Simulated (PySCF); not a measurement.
**C5H8F2O2Si (SMILES C=C(CC(=O)O[SiH3])C(F)F): density, localisation and related maps**

| atom | x (Å) | y (Å) | z (Å) |
| --- | --- | --- | --- |
| C | -2.1595 | -1.5342 | 0.3614 |
| C | -1.5743 | -0.4458 | -0.1083 |
| C | -0.3957 | -0.4578 | -1.0360 |
| C | 0.8659 | 0.0917 | -0.3955 |
| O | 0.9184 | 0.6366 | 0.6749 |
| O | 1.9256 | -0.0855 | -1.1601 |
| Si | 3.4484 | 0.4450 | -0.7211 |
| C | -2.0444 | 0.9368 | 0.2721 |
| F | -3.2360 | 0.9161 | 0.9111 |
| F | -2.2312 | 1.7013 | -0.8406 |
| H | -3.0059 | -1.4790 | 1.0232 |
| H | -1.8139 | -2.5176 | 0.0939 |
| H | -0.1889 | -1.4701 | -1.3858 |
| H | -0.5991 | 0.1652 | -1.9132 |
| H | 3.4001 | 1.8866 | -0.5174 |
| H | 3.8567 | -0.2721 | 0.4802 |
| H | 4.1428 | 0.0304 | -1.9302 |
| H | -1.3178 | 1.4588 | 0.9151 |

Geometry: GFN2-xTB.

Computed with PySCF 2.14.0, PBE0/pcSseg-1, SCF density, gas phase, non-relativistic.

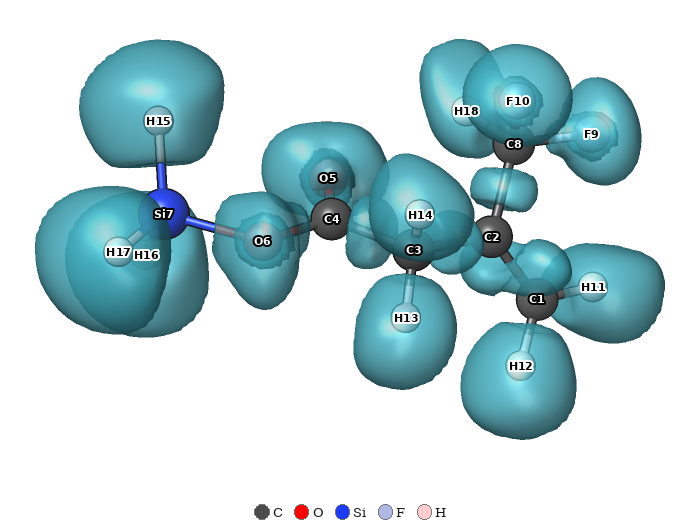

Figure 1. Isosurface of the electron localisation function at 0.75 (cyan), seen across its widest extent. Core shells and regions of very low density are left out.

Identify the bonds, lone pairs and shells in this picture.

Answer. The ELF exceeds this value in four regions between bonded C–C atoms (shared pairs), eight regions around hydrogen nuclei, two regions on F in which the atom's valence shell and bonds are merged and two regions on O in which the atom's valence shell and bonds are merged.


C–O (1.20 Å): the ELF peaks at about 0.85 between the atoms: a short, multiple covalent bond. C–C (1.32 Å): the ELF peaks at about 0.90 between the atoms: a multiple bond.

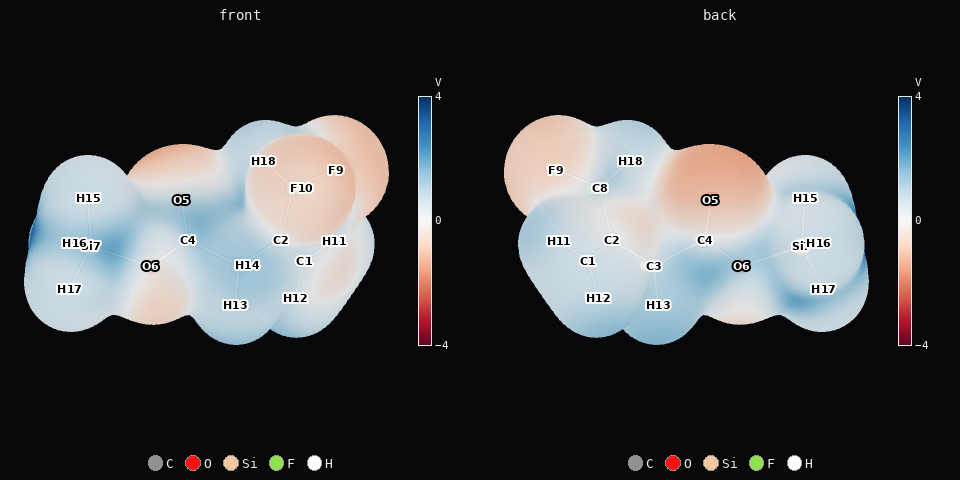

Figure 2. The molecular electrostatic potential painted on the density surface at 0.004 e/bohr³, seen from the front and from behind; the colour scale runs from red (negative) to blue (positive).

Where is the surface potential most negative and most positive?

Answer. The most negative region (about −1.4 V) lies over O5, the most positive (about +3.0 V) over Si7. O5 is a likely acceptor of a hydrogen bond.

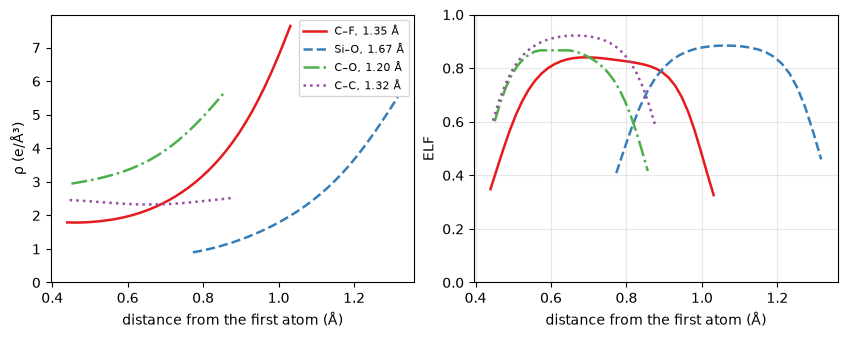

Figure 3. Total electron density and ELF along straight lines between neighbouring atoms. The curves leave out the atomic cores.

What kind of bonding do the profiles show?

Answer. C–F (1.35 Å): ρ at the midpoint is about 2.3 e/Å³, with its minimum of 1.8 e/Å³ about 0.5 Å from C; the ELF peaks at about 0.85 between the atoms, as expected for a polar covalent bond.
Si–O (1.67 Å): ρ is about 1.1 e/Å³ halfway; the ELF peaks at about 0.90 between the atoms: a polar covalent bond.
C–O (1.20 Å): the density is about 3.4 e/Å³ at the midpoint; the ELF peaks at about 0.85 between the atoms; a short, multiple covalent bond.
C–C (1.32 Å): ρ at the midpoint is about 2.3 e/Å³; the ELF peaks at about 0.90 between the atoms; a short, multiple covalent bond.

Time and hardware: the PBE0/pcSseg-1 NMR shielding run behind this (18 atoms in its input) took 1.7 min of wall time on one thread of Arm Neoverse N1, with a peak memory of 0.92 GiB. The host was shared, so the time is rough.
